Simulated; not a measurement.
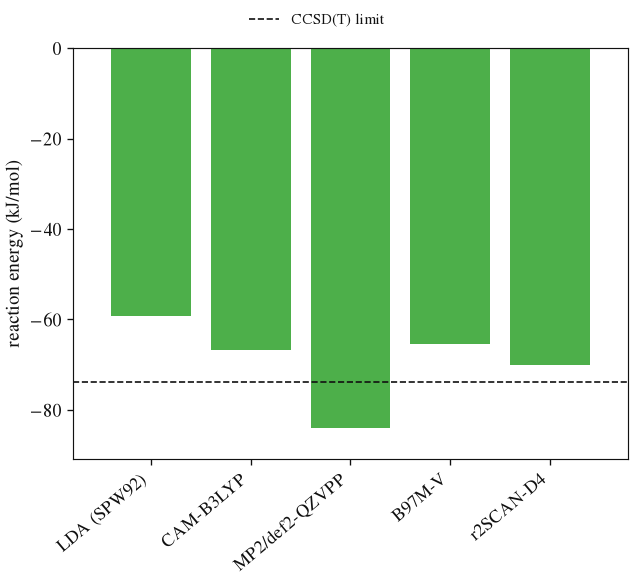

Electronic reaction energy of GaBSiH₆ ([SiH3][BH][GaH2]) + CH₆OSSi (CO[SiH2]S) → CH₈OSSi₂ (CO[SiH2]S[SiH3]) + GaBH₄ ([BH2][GaH2]) (SMILES in brackets) at several levels (functionals in def2-TZVPP unless a basis is named), isolated molecules at PBE0-D4 triple-zeta geometries, minima by their frequencies, no zero-point or thermal terms. The line is frozen-core CCSD(T) at the basis limit (MP2 extrapolated from triple and quadruple zeta, plus CCSD(T) less MP2 in a smaller set). No dispersion term is added to CAM-B3LYP. The distance of MP2/def2-QZVPP to the limit includes basis error.

Question: What range do the values span, the line included?

Answer: From −84.1 kJ/mol (MP2/def2-QZVPP) to −59.2 kJ/mol (LDA (SPW92)).

Question: Which level comes closest to the line (CCSD(T) limit), and which misses most?

Answer: Closest r2SCAN-D4 (−70.0 kJ/mol), against −73.9 kJ/mol; farthest LDA (SPW92) (−59.2 kJ/mol).

Note: no scalar relativity up to krypton; outer-core shells are correlated without core-valence functions, which makes the correlated values less sure; one conformer of each flexible molecule.
